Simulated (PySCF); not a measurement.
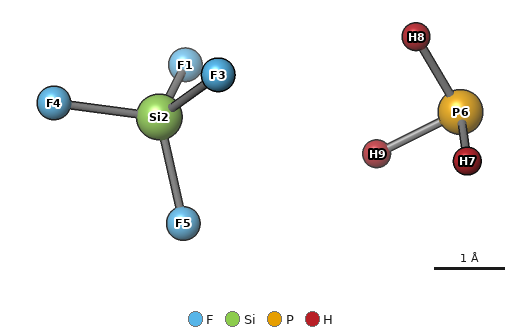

**Figure 1.** The starting structure (ball-and-stick view, seen at a tilt; atoms are numbered from 1 in the order of the input). Bond lengths as drawn: F–Si 1.55 to 1.58 Å and H–P 1.38 to 1.39 Å.

**Run report: SiPH₃F₄, geometry relaxation**

The run: geometry relaxation of SiPH₃F₄. Method and program: PBE0-D3(BJ)/def2-SVPD geometry optimisation, gas phase (PySCF 2.14.0).

**The program's output**
```
step   0  E = -1031.13990813  max force = 0.029021
step   1  E = -1031.14539036  max force = 0.004710
step   2  E = -1031.14554217  max force = 0.000799
step   3  E = -1031.14557817  max force = 0.000586
step   4  E = -1031.14564133  max force = 0.002180
step   5  E = -1031.14570690  max force = 0.002678
step   6  E = -1031.14575047  max force = 0.001422
step   7  E = -1031.14578688  max force = 0.000719
step   8  E = -1031.14580165  max force = 0.001238
step   9  E = -1031.14584632  max force = 0.002224
step  10  E = -1031.14586508  max force = 0.001756
step  11  E = -1031.14588816  max force = 0.000254
step  12  E = -1031.14590468  max force = 0.000700
step  13  E = -1031.14593671  max force = 0.001453
step  14  E = -1031.14597059  max force = 0.001547
step  15  E = -1031.14599300  max force = 0.000818
step  16  E = -1031.14599990  max force = 0.000539
step  17  E = -1031.14599333  max force = 0.001393
step  18  E = -1031.14599513  max force = 0.001871
step  19  E = -1031.14601680  max force = 0.001224
step  20  E = -1031.14603294  max force = 0.000205
step  21  E = -1031.14604061  max force = 0.000335
optimisation converged
```

**Trajectory as extended XYZ (Å, eV, eV/Å), 22 frames, from step=0 to step=21**
```
9
Properties=species:S:1:pos:R:3:forces:R:3 step=0 energy=-28058.74608
F     1.2527    0.3135   -0.8106    0.4291   0.0990  -0.3390
Si   -0.0641    0.0942    0.0361    0.7214  -0.5261  -0.7285
F     0.3299   -0.4044    1.4566    0.3668  -0.4774   1.4727
F    -0.8333    1.4357    0.1591   -0.9201   1.4923   0.0680
F    -0.9496   -0.9968   -0.6644   -0.5872  -0.5946  -0.4540
P     2.3688   -3.4518    0.4596    1.2438  -0.7066  -0.4910
H     1.3965   -4.0276    1.2577   -0.6940  -0.4849   0.6175
H     2.5770   -2.4000    1.3439    0.2097   0.6267   0.5838
H     1.4360   -2.7347   -0.2578   -0.7697   0.5716  -0.7295
9
Properties=species:S:1:pos:R:3:forces:R:3 step=1 energy=-28058.89526
F     1.3132    0.2765   -0.6903   -0.0057  -0.0175   0.0386
Si   -0.0074    0.0517    0.1714   -0.0055  -0.0411  -0.1089
F     0.3749   -0.4311    1.6373    0.0107  -0.0055   0.0409
F    -0.8126    1.4192    0.2650   -0.0341   0.0977   0.0173
F    -0.9273   -1.0348   -0.5422    0.0263  -0.0271   0.0308
P     2.3412   -3.4281    0.3222   -0.2422   0.1832   0.1465
H     1.3329   -4.0248    1.1549    0.1373   0.0823  -0.1092
H     2.5649   -2.3430    1.2387   -0.0246  -0.1568  -0.1339
H     1.3750   -2.6898   -0.4443    0.1378  -0.1152   0.0779
9
Properties=species:S:1:pos:R:3:forces:R:3 step=2 energy=-28058.89939
F     1.3140    0.2722   -0.6824   -0.0021  -0.0064   0.0119
Si   -0.0112    0.0541    0.1732   -0.0038  -0.0158  -0.0411
F     0.3694   -0.4213    1.6425   -0.0024   0.0037   0.0313
F    -0.8147    1.4249    0.2606   -0.0106   0.0257  -0.0042
F    -0.9254   -1.0416   -0.5334    0.0127  -0.0033   0.0190
P     2.3401   -3.4278    0.3229   -0.0408   0.0241   0.0207
H     1.3371   -4.0174    1.1522    0.0148   0.0048  -0.0114
H     2.5621   -2.3459    1.2292    0.0039  -0.0090  -0.0208
H     1.3816   -2.7000   -0.4480    0.0283  -0.0239  -0.0054
9
Properties=species:S:1:pos:R:3:forces:R:3 step=3 energy=-28058.90037
F     1.3153    0.2669   -0.6739    0.0014  -0.0035   0.0031
Si   -0.0137    0.0557    0.1772   -0.0013  -0.0005   0.0021
F     0.3619   -0.4083    1.6522   -0.0075   0.0121   0.0125
F    -0.8173    1.4280    0.2521   -0.0002  -0.0068  -0.0124
F    -0.9233   -1.0479   -0.5224    0.0034  -0.0001   0.0093
P     2.3405   -3.4294    0.3228    0.0301  -0.0258  -0.0155
H     1.3379   -4.0144    1.1520   -0.0200  -0.0058   0.0155
H     2.5622   -2.3425    1.2195    0.0025   0.0269   0.0091
H     1.3876   -2.7098   -0.4580   -0.0083   0.0036  -0.0236
9
Properties=species:S:1:pos:R:3:forces:R:3 step=4 energy=-28058.90209
F     1.3197    0.2514   -0.6494    0.0073  -0.0009  -0.0064
Si   -0.0191    0.0583    0.1899    0.0023   0.0273   0.0714
F     0.3402   -0.3694    1.6810   -0.0113   0.0230  -0.0285
F    -0.8250    1.4322    0.2246    0.0136  -0.0539  -0.0213
F    -0.9168   -1.0660   -0.4905   -0.0115  -0.0016  -0.0088
P     2.3446   -3.4352    0.3215    0.1121  -0.0816  -0.0515
H     1.3381   -4.0042    1.1530   -0.0591  -0.0126   0.0450
H     2.5616   -2.3296    1.1926   -0.0038   0.0661   0.0402
H     1.4031   -2.7367   -0.4871   -0.0497   0.0341  -0.0401
9
Properties=species:S:1:pos:R:3:forces:R:3 step=5 energy=-28058.90387
F     1.3277    0.2278   -0.6120    0.0108   0.0030  -0.0108
Si   -0.0254    0.0596    0.2090    0.0021   0.0495   0.1104
F     0.3090   -0.3098    1.7220   -0.0049   0.0132  -0.0612
F    -0.8377    1.4304    0.1789    0.0225  -0.0755  -0.0205
F    -0.9049   -1.0949   -0.4427   -0.0221  -0.0078  -0.0234
P     2.3528   -3.4431    0.3204    0.1377  -0.0966  -0.0535
H     1.3359   -3.9845    1.1568   -0.0711  -0.0078   0.0528
H     2.5578   -2.3061    1.1524   -0.0114   0.0778   0.0475
H     1.4250   -2.7773   -0.5292   -0.0637   0.0441  -0.0414
9
Properties=species:S:1:pos:R:3:forces:R:3 step=6 energy=-28058.90506
F     1.3320    0.2193   -0.6000    0.0099   0.0031  -0.0080
Si   -0.0254    0.0565    0.2152    0.0019   0.0319   0.0704
F     0.3018   -0.2938    1.7336   -0.0007   0.0026  -0.0416
F    -0.8422    1.4231    0.1617    0.0139  -0.0492  -0.0103
F    -0.8987   -1.1073   -0.4289   -0.0148  -0.0085  -0.0176
P     2.3565   -3.4440    0.3223    0.0731  -0.0486  -0.0237
H     1.3322   -3.9721    1.1615   -0.0394   0.0022   0.0290
H     2.5526   -2.2917    1.1387   -0.0110   0.0443   0.0235
H     1.4313   -2.7909   -0.5433   -0.0329   0.0222  -0.0217
9
Properties=species:S:1:pos:R:3:forces:R:3 step=7 energy=-28058.90605
F     1.3390    0.2106   -0.5915    0.0028   0.0008   0.0007
Si   -0.0213    0.0467    0.2192    0.0030  -0.0118  -0.0163
F     0.3013   -0.2903    1.7402    0.0044  -0.0088   0.0042
F    -0.8461    1.4060    0.1467   -0.0059   0.0058   0.0066
F    -0.8883   -1.1242   -0.4221    0.0054  -0.0049  -0.0022
P     2.3590   -3.4394    0.3291   -0.0370   0.0310   0.0201
H     1.3240   -3.9503    1.1714    0.0134   0.0130  -0.0090
H     2.5406   -2.2671    1.1260   -0.0051  -0.0110  -0.0131
H     1.4353   -2.8028   -0.5559    0.0188  -0.0140   0.0091
9
Properties=species:S:1:pos:R:3:forces:R:3 step=8 energy=-28058.90645
F     1.3440    0.2066   -0.5894   -0.0019   0.0006   0.0036
Si   -0.0173    0.0381    0.2190    0.0034  -0.0275  -0.0463
F     0.3041   -0.2958    1.7404    0.0055  -0.0121   0.0221
F    -0.8478    1.3931    0.1423   -0.0123   0.0241   0.0112
F    -0.8798   -1.1360   -0.4233    0.0134  -0.0017   0.0029
P     2.3579   -3.4329    0.3361   -0.0637   0.0496   0.0292
H     1.3177   -3.9344    1.1790    0.0261   0.0144  -0.0181
H     2.5316   -2.2497    1.1199   -0.0022  -0.0250  -0.0213
H     1.4369   -2.8083   -0.5617    0.0316  -0.0225   0.0167
9
Properties=species:S:1:pos:R:3:forces:R:3 step=9 energy=-28058.90767
F     1.3656    0.1925   -0.5842   -0.0173   0.0020   0.0094
Si    0.0014   -0.0028    0.2140    0.0049  -0.0630  -0.1144
F     0.3190   -0.3319    1.7360    0.0032  -0.0164   0.0656
F    -0.8549    1.3346    0.1311   -0.0257   0.0646   0.0207
F    -0.8384   -1.1888   -0.4379    0.0327   0.0118   0.0146
P     2.3484   -3.3992    0.3715   -0.1076   0.0775   0.0358
H     1.2880   -3.8606    1.2141    0.0467   0.0132  -0.0316
H     2.4911   -2.1722    1.0938    0.0080  -0.0531  -0.0320
H     1.4450   -2.8315   -0.5822    0.0550  -0.0366   0.0317
9
Properties=species:S:1:pos:R:3:forces:R:3 step=10 energy=-28058.90818
F     1.3745    0.1900   -0.5829   -0.0165   0.0036   0.0069
Si    0.0095   -0.0223    0.2093    0.0027  -0.0481  -0.0903
F     0.3242   -0.3538    1.7318   -0.0013  -0.0123   0.0535
F    -0.8593    1.3076    0.1307   -0.0195   0.0512   0.0168
F    -0.8165   -1.2133   -0.4507    0.0264   0.0142   0.0106
P     2.3422   -3.3824    0.3917   -0.0720   0.0483   0.0232
H     1.2725   -3.8232    1.2318    0.0303   0.0087  -0.0206
H     2.4737   -2.1364    1.0807    0.0098  -0.0393  -0.0212
H     1.4524   -2.8451   -0.5903    0.0402  -0.0262   0.0212
9
Properties=species:S:1:pos:R:3:forces:R:3 step=11 energy=-28058.90881
F     1.3770    0.1965   -0.5830   -0.0052   0.0045   0.0015
Si    0.0118   -0.0320    0.2036   -0.0031  -0.0022  -0.0095
F     0.3227   -0.3729    1.7262   -0.0055  -0.0030   0.0060
F    -0.8644    1.2952    0.1376   -0.0018   0.0054   0.0040
F    -0.8022   -1.2238   -0.4679    0.0059   0.0081  -0.0028
P     2.3379   -3.3753    0.4083    0.0076  -0.0130   0.0027
H     1.2613   -3.7989    1.2445   -0.0085   0.0027   0.0039
H     2.4681   -2.1188    1.0729    0.0065   0.0004   0.0000
H     1.4634   -2.8579   -0.5944    0.0041  -0.0029  -0.0057
9
Properties=species:S:1:pos:R:3:forces:R:3 step=12 energy=-28058.90925
F     1.3758    0.2047   -0.5806    0.0029   0.0044  -0.0002
Si    0.0096   -0.0314    0.2016   -0.0052   0.0200   0.0313
F     0.3165   -0.3793    1.7242   -0.0052   0.0016  -0.0183
F    -0.8689    1.2952    0.1424    0.0062  -0.0169  -0.0027
F    -0.7982   -1.2222   -0.4779   -0.0054   0.0022  -0.0097
P     2.3380   -3.3788    0.4157    0.0360  -0.0343  -0.0045
H     1.2557   -3.7903    1.2494   -0.0231   0.0015   0.0124
H     2.4718   -2.1177    1.0689    0.0039   0.0154   0.0073
H     1.4731   -2.8674   -0.5971   -0.0100   0.0061  -0.0157
9
Properties=species:S:1:pos:R:3:forces:R:3 step=13 energy=-28058.91013
F     1.3755    0.2223   -0.5694    0.0138   0.0035  -0.0009
Si    0.0052   -0.0299    0.1998   -0.0066   0.0420   0.0747
F     0.3006   -0.3900    1.7227   -0.0024   0.0065  -0.0430
F    -0.8807    1.2927    0.1481    0.0148  -0.0384  -0.0104
F    -0.7871   -1.2199   -0.4974   -0.0196  -0.0056  -0.0160
P     2.3387   -3.3887    0.4335    0.0543  -0.0481  -0.0101
H     1.2393   -3.7649    1.2603   -0.0347   0.0019   0.0168
H     2.4800   -2.1128    1.0544    0.0011   0.0251   0.0111
H     1.4978   -2.8942   -0.6068   -0.0208   0.0131  -0.0222
9
Properties=species:S:1:pos:R:3:forces:R:3 step=14 energy=-28058.91105
F     1.3771    0.2423   -0.5486    0.0190   0.0014   0.0004
Si   -0.0003   -0.0249    0.2023   -0.0048   0.0423   0.0795
F     0.2788   -0.3956    1.7258    0.0023   0.0063  -0.0443
F    -0.8946    1.2919    0.1505    0.0164  -0.0375  -0.0115
F    -0.7749   -1.2147   -0.5144   -0.0251  -0.0101  -0.0143
P     2.3395   -3.4052    0.4524    0.0414  -0.0393  -0.0086
H     1.2165   -3.7325    1.2689   -0.0304   0.0042   0.0106
H     2.4927   -2.1110    1.0321    0.0000   0.0203   0.0071
H     1.5291   -2.9309   -0.6215   -0.0188   0.0125  -0.0191
9
Properties=species:S:1:pos:R:3:forces:R:3 step=15 energy=-28058.91166
F     1.3824    0.2564   -0.5203    0.0140  -0.0016   0.0029
Si   -0.0042   -0.0188    0.2109    0.0012   0.0200   0.0421
F     0.2570   -0.3933    1.7360    0.0058   0.0011  -0.0205
F    -0.9045    1.2928    0.1485    0.0102  -0.0145  -0.0042
F    -0.7642   -1.2095   -0.5203   -0.0183  -0.0081  -0.0056
P     2.3379   -3.4235    0.4669    0.0071  -0.0115  -0.0049
H     1.1903   -3.6974    1.2705   -0.0138   0.0056  -0.0012
H     2.5060   -2.1116    1.0035    0.0007   0.0033  -0.0011
H     1.5593   -2.9700   -0.6403   -0.0068   0.0058  -0.0075
9
Properties=species:S:1:pos:R:3:forces:R:3 step=16 energy=-28058.91185
F     1.3913    0.2626   -0.4875    0.0015  -0.0050   0.0041
Si   -0.0052   -0.0128    0.2251    0.0088  -0.0115  -0.0132
F     0.2388   -0.3870    1.7523    0.0058  -0.0056   0.0137
F    -0.9068    1.2962    0.1469    0.0007   0.0151   0.0063
F    -0.7566   -1.2042   -0.5152   -0.0024  -0.0001   0.0066
P     2.3321   -3.4415    0.4750   -0.0277   0.0193  -0.0032
H     1.1614   -3.6616    1.2635    0.0049   0.0049  -0.0119
H     2.5188   -2.1150    0.9711    0.0021  -0.0154  -0.0079
H     1.5850   -3.0065   -0.6624    0.0063  -0.0017   0.0056
9
Properties=species:S:1:pos:R:3:forces:R:3 step=17 energy=-28058.91167
F     1.4058    0.2633   -0.4422   -0.0144  -0.0071   0.0022
Si   -0.0030   -0.0063    0.2488    0.0163  -0.0447  -0.0716
F     0.2197   -0.3790    1.7787    0.0018  -0.0119   0.0497
F    -0.9006    1.3034    0.1505   -0.0082   0.0435   0.0176
F    -0.7491   -1.1965   -0.5001    0.0175   0.0103   0.0209
P     2.3184   -3.4631    0.4790   -0.0554   0.0472  -0.0051
H     1.1207   -3.6128    1.2448    0.0217   0.0025  -0.0199
H     2.5356   -2.1230    0.9262    0.0033  -0.0318  -0.0118
H     1.6138   -3.0497   -0.6941    0.0173  -0.0081   0.0180
9
Properties=species:S:1:pos:R:3:forces:R:3 step=18 energy=-28058.91172
F     1.4169    0.2546   -0.4161   -0.0236  -0.0067   0.0016
Si    0.0028   -0.0027    0.2690    0.0160  -0.0575  -0.0962
F     0.2175   -0.3759    1.7997   -0.0011  -0.0129   0.0626
F    -0.8839    1.3137    0.1634   -0.0109   0.0504   0.0231
F    -0.7514   -1.1876   -0.4810    0.0316   0.0161   0.0276
P     2.3037   -3.4761    0.4692   -0.0597   0.0535  -0.0065
H     1.0940   -3.5893    1.2226    0.0249   0.0011  -0.0204
H     2.5456   -2.1353    0.9018    0.0034  -0.0344  -0.0114
H     1.6218   -3.0616   -0.7170    0.0193  -0.0095   0.0197
9
Properties=species:S:1:pos:R:3:forces:R:3 step=19 energy=-28058.91231
F     1.4233    0.2437   -0.4111   -0.0164  -0.0037  -0.0001
Si    0.0106   -0.0070    0.2788    0.0072  -0.0375  -0.0630
F     0.2274   -0.3824    1.8092   -0.0009  -0.0083   0.0414
F    -0.8683    1.3157    0.1785   -0.0046   0.0288   0.0193
F    -0.7520   -1.1875   -0.4690    0.0255   0.0121   0.0206
P     2.2918   -3.4747    0.4587   -0.0328   0.0260  -0.0058
H     1.0810   -3.5808    1.2096    0.0089   0.0025  -0.0124
H     2.5447   -2.1381    0.8948    0.0039  -0.0173  -0.0064
H     1.6165   -3.0530   -0.7276    0.0091  -0.0025   0.0064
9
Properties=species:S:1:pos:R:3:forces:R:3 step=20 energy=-28058.91275
F     1.4276    0.2371   -0.4080   -0.0019   0.0000  -0.0021
Si    0.0173   -0.0118    0.2868    0.0000  -0.0053  -0.0051
F     0.2364   -0.3901    1.8171    0.0014  -0.0024   0.0077
F    -0.8570    1.3154    0.1949    0.0034  -0.0011   0.0106
F    -0.7491   -1.1896   -0.4599    0.0069   0.0019   0.0066
P     2.2808   -3.4725    0.4499   -0.0024  -0.0039  -0.0046
H     1.0690   -3.5721    1.1983   -0.0083   0.0054  -0.0046
H     2.5441   -2.1397    0.8887    0.0032  -0.0003  -0.0017
H     1.6126   -3.0450   -0.7371   -0.0023   0.0057  -0.0067
9
Properties=species:S:1:pos:R:3:forces:R:3 step=21 energy=-28058.91295
F     1.4330    0.2312   -0.4018    0.0034   0.0019  -0.0012
Si    0.0249   -0.0158    0.2976   -0.0024   0.0072   0.0172
F     0.2466   -0.3984    1.8269    0.0038   0.0004  -0.0060
F    -0.8451    1.3151    0.2132    0.0044  -0.0122   0.0062
F    -0.7469   -1.1898   -0.4491   -0.0004  -0.0027   0.0008
P     2.2687   -3.4726    0.4396    0.0061  -0.0131  -0.0042
H     1.0538   -3.5609    1.1839   -0.0131   0.0064  -0.0024
H     2.5448   -2.1435    0.8807    0.0032   0.0041  -0.0002
H     1.6093   -3.0374   -0.7492   -0.0051   0.0080  -0.0103
```

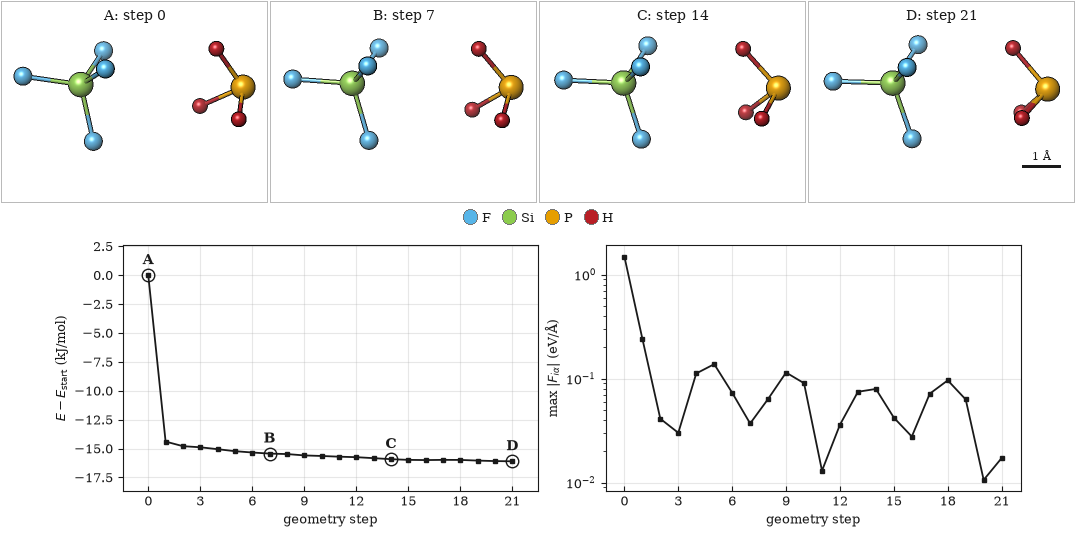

**Figure 2.** Frames of the relaxation (ball-and-stick view, seen at an oblique angle) above the curves, on which the letters mark them (steps are counted from 0).

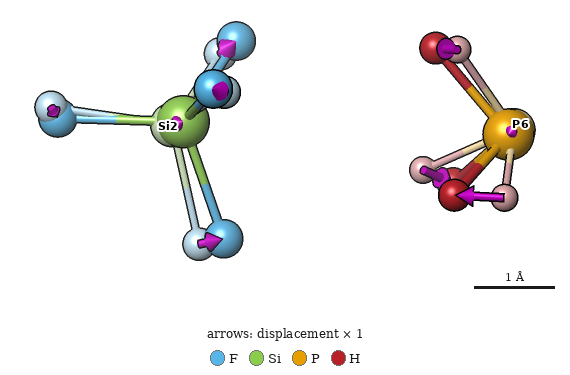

**Figure 3.** Start (faint) and end (solid) with the displacements as pink arrows, at true length (ball-and-stick view, seen at an oblique angle). The two geometries are laid on each other by the best rigid fit. Over 21 geometry steps the energy falls by 16.1 kJ/mol. Largest force component: 1.5 eV/Å at the start, 0.017 eV/Å at the end. The largest move after the best rigid fit is that of H7, 0.63 Å. By element the largest moves are H 0.63 Å, F 0.37 Å, Si 0.20 Å, P 0.13 Å. Among the contacts that change: P6–H7 1.383 → 1.428 Å, Si2–F4 1.551 → 1.592 Å, P6–H8 1.390 → 1.427 Å, Si2–F3 1.556 → 1.592 Å. (Atoms are counted from 1 in the order of the input.)

The run was set up as follows.

**Input file**
```
{"job": {"xc": "PBE0", "basis": "def2-SVPD", "d3": "d3bj", "grid": 2, "kind": "geom", "shake": 0.01}, "charge": 0, "multiplicity": 1, "parts": [{"atoms": "0-4", "charge": 0, "multiplicity": 1}, {"atoms": "5-8", "charge": 0, "multiplicity": 1}]}
F      1.252680     0.313447    -0.810560
Si    -0.064119     0.094169     0.036074
F      0.329870    -0.404429     1.456618
F     -0.833256     1.435649     0.159108
F     -0.949631    -0.996792    -0.664366
P      2.368765    -3.451797     0.459552
H      1.396511    -4.027605     1.257745
H      2.577003    -2.399977     1.343907
H      1.435974    -2.734706    -0.257802
```

The first line tells a small driver script what to run in PySCF; the rest is the geometry in Å.

Run as:
```bash
OMP_NUM_THREADS=1 python <driver script> task.json out
```

**Results in brief**

- outcome: converged
- total energy: −1031.146041 hartree
- dipole moment: 0.45 D
- point group: C1
- hardware: 1 CPU thread, shared host
- wall time: 3.8 min
- peak memory: 0.76 GiB

Hardware: one thread of Arm Neoverse V1. The machine was shared with other jobs.
